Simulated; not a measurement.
# MgAlF5: which structure is lowest

2 trial structures of MgAlF5 are relaxed, then compared.

Computed with an electronic-structure code (DFT PBE, scalar-relativistic, plane waves, PAW, unless a step's input says otherwise).

1 further run of the same task is left out (it didn't finish).

## (1) Starting point

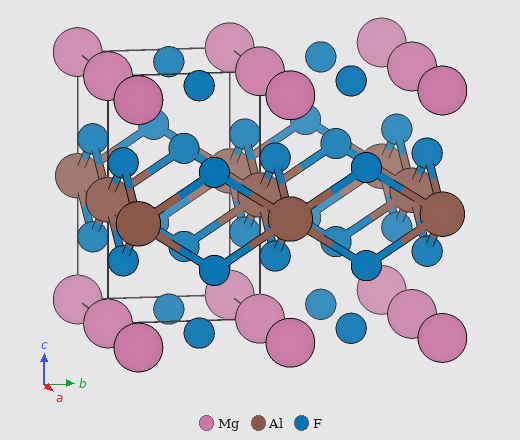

Start, viewed slightly off an axis; magnesium pink, aluminium brown, fluorine blue. 2×2×1 cells are drawn. Atoms on the faces are drawn again on the opposite ones.

Structure file:

```
CELL_PARAMETERS angstrom
3.65583 0.00000 0.00000
0.00000 3.65583 0.00000
0.00000 0.00000 5.91053
ATOMIC_POSITIONS crystal
Mg 0.00000 0.00000 0.00000
Al 0.00000 0.00000 0.50000
F 0.50000 0.50000 0.00000
F 0.00000 0.50000 0.30190
F 0.50000 0.00000 0.30190
F 0.00000 0.50000 0.69810
F 0.50000 0.00000 0.69810
```

This is candidate A: TbIn5Rh type (P4/mmm, No. 123).

## (2) Quick check of gap, pressure and forces (candidate A)

Input file input.yaml:

```yaml
crystal:
  lattice:
    - [3.6558334674, 0.0, 0.0]
    - [0.0, 3.6558334674, 0.0]
    - [0.0, 0.0, 5.9105290211]
  atoms:
    - { symbol: Mg, position: [0.0, 0.0, 0.0] }
    - { symbol: Al, position: [0.0, 0.0, 0.5] }
    - { symbol: F, position: [0.5, 0.5, 0.0] }
    - { symbol: F, position: [0.0, 0.5, 0.3019] }
    - { symbol: F, position: [0.5, 0.0, 0.3019] }
    - { symbol: F, position: [0.0, 0.5, 0.6981] }
    - { symbol: F, position: [0.5, 0.0, 0.6981] }
basis:
  ecutwfc: 420
kpoints:
  mp_grid: { grid: [6, 6, 4] }
hamiltonian:
  xc: pbe
scf:
  occupations: { method: gaussian, width: 0.1 }
  lower_state_search: "off"
output:
  forces: true
  stress: true
  eigenvalues: true
```

Command:

```sh
$ dft run input.yaml --threads 1 --pin off --max-ram 2560MiB --backend cpu --events-out ev --progress --plain --runs-dir out
```

Output, shortened:

```text
Warning: RAYON_NUM_THREADS=1 ignored (pool sized by the plan → 1); use --threads N
[...]
Pseudopotentials: kind: paw
Pseudopotential: Mg, paw, valence charge 10, recommended cutoff 420 eV (normal), Mg.paw
Pseudopotential: Al, paw, valence charge 3, recommended cutoff 420 eV (normal), Al.paw
Pseudopotential: F, paw, valence charge 7, recommended cutoff 420 eV (normal), F.paw
Functional definition: PBE
[...]
Crystal: 7 atoms, lattice volume = 78.995 Å³
Basis set: ecut = 420 eV, 1515 PW (Γ), exchange–correlation on 50×50×80 points (8 copies of the dense FFT grid, shifted against one another)
Bands: 31, of which v1, the nominal top of the filled ones, is band 24 counted from 1 (23 counted from 0)
Symmetry: 16 space group operations
[...]
Free energy (F): -6506.767642 eV
[...]
E sigma→0 (E₀):  -6506.767638 eV
Entropy (-TS):   -0.000007 eV (-0.001 meV/atom)
Fermi energy:    4.470480 eV
[...]
--- Forces (eV/Å), atoms counted from 1 ---
  atom   1  Mg    -0.00000000    -0.00000000     0.00000000
  atom   2  Al     0.00000000     0.00000000     0.00000000
  atom   3  F      0.00000000    -0.00000000     0.00000000
  atom   4  F      0.00000000     0.00000000     0.70105976
  atom   5  F      0.00000000     0.00000000     0.70105976
  atom   6  F      0.00000000     0.00000000    -0.70105976
  atom   7  F      0.00000000     0.00000000    -0.70105976
[...]
--- Stress (GPa, compression-positive) ---
      -29.001713       0.000000       0.000000
        0.000000     -29.001713       0.000000
        0.000000       0.000000      10.506082
  P = ⅓ Tr σ = -15.8324 GPa (-158.324 kbar)
--- Band table (eV; the first three rows and the last of 30) ---
[...]
```

Wall time 4.6 s (1 thread of Arm Neoverse V1, shared host); peak memory 0.33 GiB.

From the probe: pressure -15.8 GPa, largest force 0.70 eV/Å, gap on this mesh 0.47 eV. Stress or forces are large, so a loose relaxation on a coarse mesh comes first.

## (3) Rough relaxation on the coarse mesh (candidate A)

input.yaml: that of step 2 with these lines changed.

```diff
@@ -26 +26,6 @@
   eigenvalues: true
+relax:
+  adjacent_minimum: "off"
+  f_tol: 0.04
+  max_steps: 70
+  cell: { stress_tol: 0.4 }
```

Command:

```sh
$ dft run input.yaml --threads 1 --pin off --max-ram 2560MiB --backend cpu --events-out ev --progress --plain --runs-dir out
```

Output:

```text
Warning: RAYON_NUM_THREADS=1 ignored (pool sized by the plan → 1); use --threads N
Engine: dft, aarch64-unknown-linux-gnu
[... 5 set-up lines as earlier in the session ...]
  parameter kappa = 0.804
  parameter beta = 0.06672455060314922
  exchange = pbe_x(kappa = kappa, mu = beta*pi^2/3)
  correlation = pbe_c(beta = beta)
Crystal: 7 atoms, lattice volume = 78.995 Å³
Basis set: ecut = 420 eV, 1515 PW (Γ), exchange–correlation on 50×50×80 points (8 copies of the dense FFT grid, shifted against one another)
Bands: 31, of which v1, the nominal top of the filled ones, is band 24 counted from 1 (23 counted from 0)
[... 1 set-up line as earlier in the session ...]
Space group: P4/mmm (ITA 123), of the structure as read, at distance tolerance 4.3e-5 Å
k-points: 30 of 144
Non-local potential: Mg, projectors of the file, l = 0: 3, l = 1: 2, l = 2: 1
Non-local potential: Al, projectors of the file, l = 0: 2, l = 1: 2, l = 2: 1
Non-local potential: F, projectors of the file, l = 0: 2, l = 1: 2, l = 2: 1
PAW form: soft (Blöchl's): semilocal exchange-correlation on the pseudo side does not see the compensation charge
PAW one-centre angular grid: Mg, 110 points (default); XC on 64 Gauss nodes
PAW one-centre angular grid: Al, 110 points (default); XC on 64 Gauss nodes
PAW one-centre angular grid: F, 110 points (default); XC on 64 Gauss nodes
Initial density: superposition of atomic densities (neutral atoms: chi_scale 0, normalization atom), corrected by the library's trained network
Initial wavefunctions: pseudopotential atomic-orbital guess
Functional: x = pbe(κ = 0.804, μ = 0.2195149727645171), c = pbe(β = 0.06672455060314922)
SCF iter   1: F=—  HF=-6506.767469 eV  |F-HF|=—  |Δ(HF+E_count)|=         —  Δρ=2.81e-3  dr2=5.36e-3  ethr=1.77e-3  ⟨swp⟩=6.0  Hψ=4262  notcnv=0  defer=17
preconditioner: auto → Resta (q_TF=auto, 2.511 Å⁻¹)  ε∞=3.8  [insulator: Δε(μ)=0.491 eV  Ē_g=15.726 eV  σ=0.100 eV  W_gap=1.00  n_scr=20 (ndim 8)  ℏωp=26.4 eV  f_vac=0.031  D(μ)=0.00/eV (n_scr^D=0)  ε∞_Penn≈3.8]
SCF iter   2: F=—  HF=-6506.767391 eV  |F-HF|=—  |Δ(HF+E_count)|=   7.83e-5  Δρ=1.50e-3  dr2=1.40e-3  ethr=1.12e-5  ⟨swp⟩=2.7  Hψ=1824  notcnv=0  defer=22
SCF iter   3: F=—  HF=-6506.767610 eV  |F-HF|=—  |Δ(HF+E_count)|=   2.19e-4  Δρ=7.02e-4  dr2=4.34e-4  ethr=2.92e-6  ⟨swp⟩=2.0  Hψ=1354  notcnv=0  defer=22
SCF iter   4: F=—  HF=-6506.767624 eV  |F-HF|=—  |Δ(HF+E_count)|=   1.43e-5  Δρ=1.63e-4  dr2=1.48e-5  ethr=9.03e-7  ⟨swp⟩=2.0  Hψ=1354  notcnv=0  defer=22
SCF iter   5: F=—  HF=-6506.767642 eV  |F-HF|=—  |Δ(HF+E_count)|=   1.72e-5  Δρ=6.48e-5  dr2=2.14e-6  ethr=3.09e-8  ⟨swp⟩=2.0  Hψ=1581  notcnv=0  defer=22
SCF iter   6: F=—  HF=-6506.767642 eV  |F-HF|=—  |Δ(HF+E_count)|=   8.06e-8  Δρ=2.09e-5  dr2=2.26e-7  ethr=4.45e-9  ⟨swp⟩=2.0  Hψ=1553  notcnv=0  defer=22
SCF iter   7: F=-6506.767642 eV  HF=-6506.767642 eV  |F-HF|=6.81e-8  |Δ(HF+E_count)|=   1.15e-7  Δρ=1.32e-5  dr2=7.31e-8  ethr=2.08e-10  ⟨swp⟩=8.9  Hψ=4093  notcnv=0
SCF 1 converged in 7 iterations: F = -6506.767642 eV  dr2 = 7.31e-8
relax step   1: F+E_penalty+E_count = -6506.76764166 eV  Δ(F+E_penalty+E_count) = +0.000e0 eV  max|allowed force component| = 7.011e-1 eV/Å  Δτ_max = 0.0000 Å  P = -15.832 GPa  Ω = 78.995 Å³  (7 SCF iters, dr2 threshold 1.00e-7 eV, accepted)
Crystal: 7 atoms, lattice volume = 74.263 Å³
Basis set: ecut = 420 eV, 1441 PW (Γ), exchange–correlation on 50×50×80 points (8 copies of the dense FFT grid, shifted against one another)
Initial density: handed on by an earlier stage of this run
Initial wavefunctions: those handed on with the density
iter 1 solved again at ethr=9.93e-5 eV; its pass at ethr=3.10e-3 eV (dr2=4.77e-2 eV) is discarded
SCF iter   1: F=—  HF=-6508.170764 eV  |F-HF|=—  |Δ(HF+E_count)|=         —  Δρ=1.16e-2  dr2=4.79e-2  ethr=9.93e-5  ⟨swp⟩=1.5  Hψ=5368  notcnv=0
preconditioner: auto → none  [insulator: Δε(μ)=1.949 eV  Ē_g=16.592 eV  σ=0.100 eV  W_gap=1.00  n_scr=16 (ndim 8)  ℏωp=27.3 eV  f_vac=0.019  D(μ)=0.00/eV (n_scr^D=0)  ε∞_Penn≈3.7]
SCF iter   2: F=—  HF=-6508.163578 eV  |F-HF|=—  |Δ(HF+E_count)|=   7.19e-3  Δρ=6.28e-3  dr2=1.23e-2  ethr=9.93e-5  ⟨swp⟩=2.0  Hψ=1622  notcnv=0
SCF iter   3: F=—  HF=-6508.162559 eV  |F-HF|=—  |Δ(HF+E_count)|=   1.02e-3  Δρ=3.01e-3  dr2=2.77e-3  ethr=2.56e-5  ⟨swp⟩=2.0  Hψ=1650  notcnv=0  defer=6
SCF iter   4: F=—  HF=-6508.162768 eV  |F-HF|=—  |Δ(HF+E_count)|=   2.09e-4  Δρ=1.25e-3  dr2=4.61e-4  ethr=5.78e-6  ⟨swp⟩=2.0  Hψ=1185  notcnv=0  defer=6
SCF iter   5: F=—  HF=-6508.162948 eV  |F-HF|=—  |Δ(HF+E_count)|=   1.79e-4  Δρ=3.01e-4  dr2=2.03e-5  ethr=9.61e-7  ⟨swp⟩=2.0  Hψ=1358  notcnv=0  defer=6
SCF iter   6: F=—  HF=-6508.162969 eV  |F-HF|=—  |Δ(HF+E_count)|=   2.13e-5  Δρ=6.81e-5  dr2=1.51e-6  ethr=4.23e-8  ⟨swp⟩=2.0  Hψ=1327  notcnv=0  defer=6
SCF iter   7: F=-6508.162971 eV  HF=-6508.162971 eV  |F-HF|=8.38e-8  |Δ(HF+E_count)|=   1.78e-6  Δρ=1.31e-5  dr2=6.76e-8  ethr=1.46e-9  ⟨swp⟩=7.8  Hψ=4153  notcnv=0
SCF 2 converged in 7 iterations: F = -6508.162971 eV  dr2 = 6.76e-8
relax step   2: F+E_penalty+E_count = -6508.16297092 eV  Δ(F+E_penalty+E_count) = -1.395e0 eV  max|allowed force component| = 1.001e0 eV/Å  Δτ_max = 0.0228 Å  P = -12.258 GPa  Ω = 74.263 Å³  energy of the carried Pulay correction = +2.386e-2 eV  (7 SCF iters, dr2 threshold 7.00e-7 eV, accepted)
Crystal: 7 atoms, lattice volume = 67.562 Å³
Basis set: ecut = 420 eV, 1333 PW (Γ), exchange–correlation on 50×50×80 points (8 copies of the dense FFT grid, shifted against one another)
iter 1 solved again at ethr=2.38e-4 eV; its pass at ethr=3.10e-3 eV (dr2=1.14e-1 eV) is discarded
SCF iter   1: F=—  HF=-6509.005219 eV  |F-HF|=—  |Δ(HF+E_count)|=         —  Δρ=1.91e-2  dr2=1.15e-1  ethr=2.38e-4  ⟨swp⟩=1.7  Hψ=5182  notcnv=0
preconditioner: auto → none  [insulator: Δε(μ)=3.247 eV  Ē_g=17.963 eV  σ=0.100 eV  W_gap=1.00  n_scr=16 (ndim 8)  ℏωp=28.6 eV  f_vac=0.006  D(μ)=0.00/eV (n_scr^D=0)  ε∞_Penn≈3.5]
SCF iter   2: F=—  HF=-6508.974806 eV  |F-HF|=—  |Δ(HF+E_count)|=   3.04e-2  Δρ=6.81e-3  dr2=1.03e-2  ethr=2.38e-4  ⟨swp⟩=2.1  Hψ=1576  notcnv=0
SCF iter   3: F=—  HF=-6508.975290 eV  |F-HF|=—  |Δ(HF+E_count)|=   4.84e-4  Δρ=1.99e-3  dr2=6.65e-4  ethr=2.15e-5  ⟨swp⟩=2.1  Hψ=1784  notcnv=0
SCF iter   4: F=—  HF=-6508.975799 eV  |F-HF|=—  |Δ(HF+E_count)|=   5.09e-4  Δρ=2.43e-4  dr2=1.95e-5  ethr=1.38e-6  ⟨swp⟩=2.2  Hψ=1540  notcnv=0
SCF iter   5: F=—  HF=-6508.975806 eV  |F-HF|=—  |Δ(HF+E_count)|=   6.44e-6  Δρ=5.48e-5  dr2=1.37e-6  ethr=4.07e-8  ⟨swp⟩=2.0  Hψ=1350  notcnv=0
SCF iter   6: F=-6508.975806 eV  HF=-6508.975806 eV  |F-HF|=8.13e-8  |Δ(HF+E_count)|=   5.31e-7  Δρ=1.77e-5  dr2=1.66e-7  ethr=1.46e-9  ⟨swp⟩=8.0  Hψ=4228  notcnv=0
SCF 3 converged in 6 iterations: F = -6508.975806 eV  dr2 = 1.66e-7
relax step   3: F+E_penalty+E_count = -6508.97580605 eV  Δ(F+E_penalty+E_count) = -8.128e-1 eV  max|allowed force component| = 2.354e-1 eV/Å  Δτ_max = 0.0849 Å  P = +0.419 GPa  Ω = 67.562 Å³  energy of the carried Pulay correction = +6.030e-2 eV  (6 SCF iters, dr2 threshold 7.00e-7 eV, accepted)
[... 12 lines left out ...]
relax step   4: F+E_penalty+E_count = -6509.05112636 eV  Δ(F+E_penalty+E_count) = -7.532e-2 eV  max|allowed force component| = 4.837e-2 eV/Å  Δτ_max = 0.0114 Å  P = +0.726 GPa  Ω = 67.711 Å³  energy of the carried Pulay correction = +5.945e-2 eV  (6 SCF iters, dr2 threshold 7.00e-7 eV, accepted)
[... 9 lines left out ...]
relax step   5: F+E_penalty+E_count = -6509.05345346 eV  Δ(F+E_penalty+E_count) = -2.327e-3 eV  max|allowed force component| = 8.528e-3 eV/Å  Δτ_max = 0.0006 Å  P = -0.259 GPa  Ω = 68.166 Å³  energy of the carried Pulay correction = +5.688e-2 eV  (5 SCF iters, dr2 threshold 7.00e-7 eV, accepted)
[... 11 lines left out ...]
relax step   6: F+E_penalty+E_count = -6509.06694979 eV  Δ(F+E_penalty+E_count) = -1.350e-2 eV  max|allowed force component| = 1.068e-2 eV/Å  Δτ_max = 0.0000 Å  P = -0.232 GPa  Ω = 68.166 Å³  stress off target by 1.17e0 GPa  SCF on the basis re-selected at this cell (its energy is not comparable with the rows above)  (6 SCF iters)
[... 15 lines left out ...]
relax step   7: F+E_penalty+E_count = -6509.06922640 eV  Δ(F+E_penalty+E_count) = -2.277e-3 eV  max|allowed force component| = 2.567e-3 eV/Å  Δτ_max = 0.0038 Å  P = +0.074 GPa  Ω = 68.161 Å³  energy of the carried Pulay correction = -2.476e-6 eV  (6 SCF iters, dr2 threshold 7.00e-7 eV, accepted)
iter 1 solved again at ethr=1.31e-8 eV; its pass at ethr=3.10e-3 eV (dr2=6.29e-6 eV) is discarded
SCF iter   1: F=—  HF=-6509.069190 eV  |F-HF|=—  |Δ(HF+E_count)|=         —  Δρ=5.65e-5  dr2=2.16e-7  ethr=1.31e-8  ⟨swp⟩=3.2  Hψ=6897  notcnv=0
preconditioner: auto → none  [insulator: Δε(μ)=2.780 eV  Ē_g=17.944 eV  σ=0.100 eV  W_gap=1.00  n_scr=16 (ndim 8)  ℏωp=28.4 eV  f_vac=0.010  D(μ)=0.00/eV (n_scr^D=0)  ε∞_Penn≈3.5]
SCF iter   2: F=—  HF=-6509.069063 eV  |F-HF|=—  |Δ(HF+E_count)|=   1.27e-4  Δρ=2.77e-5  dr2=5.18e-8  ethr=4.50e-10  ⟨swp⟩=2.0  Hψ=1650  notcnv=0
SCF iter   3: F=—  HF=-6509.069065 eV  |F-HF|=—  |Δ(HF+E_count)|=   2.17e-6  Δρ=5.88e-6  dr2=8.21e-9  ethr=1.08e-10  ⟨swp⟩=2.0  Hψ=1527  notcnv=0
iter 4 did not close the SCF: its close was put off for the readings that it lacked (scf_convergence_deferred on its scf_iter line)
SCF iter   4: F=-6509.069065 eV  HF=-6509.069065 eV  |F-HF|=1.34e-9  |Δ(HF+E_count)|=   6.77e-8  Δρ=8.71e-7  dr2=1.68e-10  ethr=1.71e-11  ⟨swp⟩=2.1  Hψ=1371  notcnv=0
iter 5 did not close the SCF: its close was put off for the readings that it lacked (scf_convergence_deferred on its scf_iter line)
SCF iter   5: F=-6509.069065 eV  HF=-6509.069065 eV  |F-HF|=5.46e-11  |Δ(HF+E_count)|=   1.36e-9  Δρ=2.22e-7  dr2=8.50e-12  ethr=1.00e-12  ⟨swp⟩=2.1  Hψ=1596  notcnv=0
SCF iter   6: F=-6509.069065 eV  HF=-6509.069065 eV  |F-HF|=5.46e-12  |Δ(HF+E_count)|=  5.37e-11  Δρ=4.29e-8  dr2=3.23e-13  ethr=1.00e-12  ⟨swp⟩=1.3  Hψ=2008  notcnv=0
SCF 8 converged in 6 iterations: F = -6509.069065 eV  dr2 = 3.23e-13
relax step   8: F+E_penalty+E_count = -6509.06906529 eV  Δ(F+E_penalty+E_count) = +1.611e-4 eV  max|allowed force component| = 2.656e-3 eV/Å  Δτ_max = 0.0000 Å  P = +0.073 GPa  Ω = 68.161 Å³  stress off target by 2.09e-1 GPa  SCF on the basis re-selected at this cell (its energy is not comparable with the rows above)  (6 SCF iters)
basis re-selected at this cell: Δ(F+E_penalty+E_count) = +1.611e-4 eV, ΔP = -0.001 GPa vs the last step (what re-selecting the basis moved, of the pressure what is left beyond the Pulay correction that the steps carried, after the strain that the cell walked since its last selection, with what the two solves' SCF thresholds leave and, on support functions, any second-order correction that the steps lacked; it is no measure of the basis error at this ecutwfc). This SCF's stress stands 2.09e-1 GPa from its target on what of the cell is left free (relax.cell.stress_tol is 4.00e-1 GPa) and its largest allowed force component is 2.66e-3 eV/Å (relax.f_tol is 4.00e-2 eV/Å): within both
SCF converged after 6 iterations
Free energy (F): -6509.069065 eV
Harris-Foulkes:  -6509.069065 eV  (|F-HF|=5.46e-12)
Internal energy: -6509.069065 eV  (E = F + TS)
E sigma→0 (E₀):  -6509.069065 eV
Fermi energy:    6.803850 eV
--- Per-component energies (eV) ---
  E_band       = -462.317206
  E_kinetic    = 1141.593774
  E_local      = -4024.287899  (includes V_loc(G=0)·N_el)
  E_nonlocal   = 469.965049
  E_hartree    = 1448.666861
  E_xc         = -470.158033
  E_vxc        = -581.316695  (∫ρ·V_xc dr)
  E_paw        = -1764.082543  (= ΣΔE_a)
  E_vpaw       = -365.615693  (= ΣTr[D̂ρ^β])
  E_aug_tail   = 0.010542  (compensation charges beyond the density's cutoff)
  E_ewald      = -3310.776815
  E_smearing   = -0.000000  (= −TS)
  E_closure    = -0.000000  (closes the sum)
  Σ components = -6509.069065   (vs F -6509.069065, Δ=0.00e0)
--- Forces (eV/Å), atoms counted from 1 ---
  atom   1  Mg    -0.00000000    -0.00000000     0.00000000
  atom   2  Al     0.00000000     0.00000000     0.00000000
  atom   3  F      0.00000000     0.00000000     0.00000000
  atom   4  F      0.00000000     0.00000000     0.00265627
  atom   5  F      0.00000000     0.00000000     0.00265627
  atom   6  F      0.00000000     0.00000000    -0.00265627
  atom   7  F      0.00000000     0.00000000    -0.00265627
  max |Σ_I F_I| component: 8.67e-19 eV/Å
--- Stress (GPa, compression-positive) ---
        0.004527       0.000000       0.000000
        0.000000       0.004527       0.000000
        0.000000       0.000000       0.208998
  P = ⅓ Tr σ = 0.0727 GPa (0.727 kbar)
--- Band table (eV; the first three rows and the last of 30) ---
  k-point 0: bands = ["-70.1760", "-36.9552", "-36.9073", "-36.9073", "-17.8208", "-16.9302", "-16.3133", "-15.6009", "-15.0207", "-0.7658", "0.2406", "0.2406", "1.0531", "1.0531", "1.3608", "1.8690", "2.1183", "2.1183", "3.9293", "3.9461", "4.2773", "4.2773", "4.5568", "4.5568", "8.1915", "12.6134", "13.2300", "16.7159", "16.8922", "18.5971", "18.5971"]
  k-point 1: bands = ["-70.1760", "-36.9552", "-36.9073", "-36.9073", "-17.7887", "-17.0187", "-16.2548", "-15.5999", "-15.0219", "-0.8535", "0.2706", "0.2706", "0.9907", "0.9907", "1.6566", "1.8970", "2.1544", "2.1544", "3.5619", "3.9033", "4.2648", "4.2648", "4.5700", "4.5700", "8.6332", "11.5527", "14.3293", "16.8063", "16.9337", "18.2867", "18.6757"]
  k-point 2: bands = ["-70.1760", "-36.9552", "-36.9073", "-36.9073", "-17.7512", "-17.1029", "-16.2060", "-15.5989", "-15.0231", "-0.9308", "0.3051", "0.3051", "0.9254", "0.9254", "1.9261", "2.0710", "2.1873", "2.1873", "3.0839", "3.8592", "4.2526", "4.2526", "4.5817", "4.5817", "9.2311", "10.7525", "15.1803", "16.8175", "16.8993", "17.6555", "18.7713"]
  k-point 29: bands = ["-70.1747", "-36.9531", "-36.9180", "-36.9180", "-16.5468", "-16.5468", "-16.2090", "-15.9178", "-15.9178", "-2.4060", "-1.1735", "-0.0113", "0.7900", "0.7900", "0.8680", "0.8680", "1.2006", "3.2208", "3.6978", "3.6978", "3.8797", "4.2882", "5.1848", "5.4105", "11.8424", "13.8238", "16.1271", "16.1271", "16.6158", "17.3404", "17.3404"]
--- Relaxed structure (6 steps of the walk, 6 accepted, 2 SCFs on fresh bases) ---
  F+E_penalty+E_count = -6509.06906529 eV   max|allowed force component| = 2.656e-3 eV/Å   (the final SCF, on the basis selected at the relaxed cell)
  cell:  # Å, volume = 68.1610 Å³
    - [3.255950970740307, -2.2973219990044667e-33, 0.0]
    - [-2.2973219990044667e-33, 3.255950970740307, 0.0]
    - [0.0, 0.0, 6.429549349512276]
  atoms:
    - { symbol: Mg, position: [1.879965301759821e-33, -3.4227956666077023e-34, 3.9307655225410107e-20] }
    - { symbol: Al, position: [3.380962477278639e-33, -1.225009837907266e-34, 0.49999999999999994] }
    - { symbol: F, position: [0.49999999999999994, 0.49999999999999994, 3.9307655225410107e-20] }
    - { symbol: F, position: [-1.828901176767142e-33, 0.49999999999999994, 0.32257587103502555] }
    - { symbol: F, position: [0.49999999999999994, -1.1992866891631123e-34, 0.32257587103502555] }
    - { symbol: F, position: [-1.8282838211972824e-33, 0.49999999999999994, 0.6774241289649745] }
    - { symbol: F, position: [0.49999999999999994, 3.019309704877988e-34, 0.6774241289649745] }
```

Run time: 37 s. Hardware: 1 thread of Arm Neoverse V1, shared host; peak memory 0.35 GiB.

The steps of the relaxation:

```
step  E - E(step 1) (eV/cell)  largest force component (eV/Å)  pressure (GPa)  volume (Å³)
   1                   0.0000                          0.7011          -15.83        78.99
   2                  -1.3953                          1.0007          -12.26        74.26
   3                  -2.2082                          0.2354            0.42        67.56
   4                  -2.2835                          0.0484            0.73        67.71
   5                  -2.2858                          0.0085           -0.26        68.17
   6                  -2.2993                          0.0107           -0.23        68.17
   7                  -2.3016                          0.0026            0.07        68.16
   8                  -2.3014                          0.0027            0.07        68.16
```

Step 1 is the start. Steps 6, 8 each repeat the geometry before them on a plane-wave basis chosen anew, so the energy can jump there without any move.

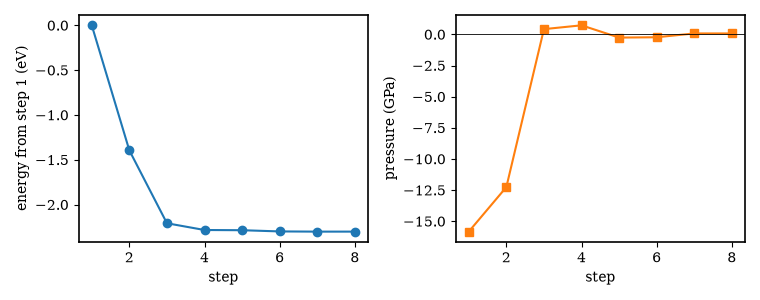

Energy and pressure along the relaxation.

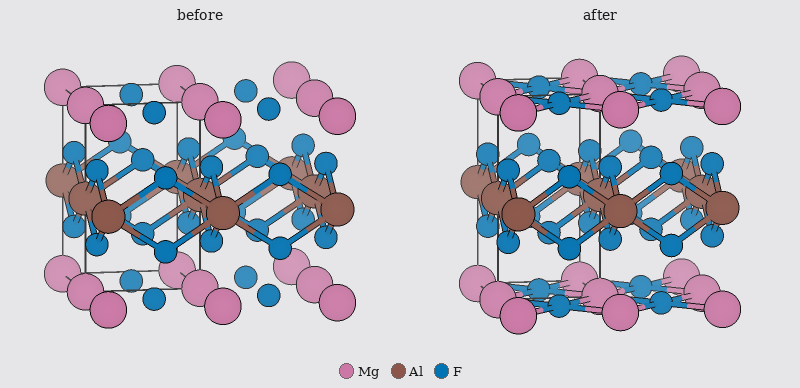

The structure before (left) and after (right) the relaxation, drawn at the same scale.

|  | before | after | change |
| --- | --- | --- | --- |
| a (Å) | 3.656 | 3.256 | -10.9 % |
| b (Å) | 3.656 | 3.256 | -10.9 % |
| c (Å) | 5.911 | 6.430 | +8.8 % |
| volume (Å³/atom) | 11.28 | 9.74 | -13.7 % |
| shortest distance (Å) | 2.171 | 1.988 | -8.4 % |
| space group (0.01 Å) | P4/mmm | P4/mmm | same |

The run keeps the 16 symmetry operations of the start, so it could not have lowered the symmetry.

(Continued in part 2 of 4.)
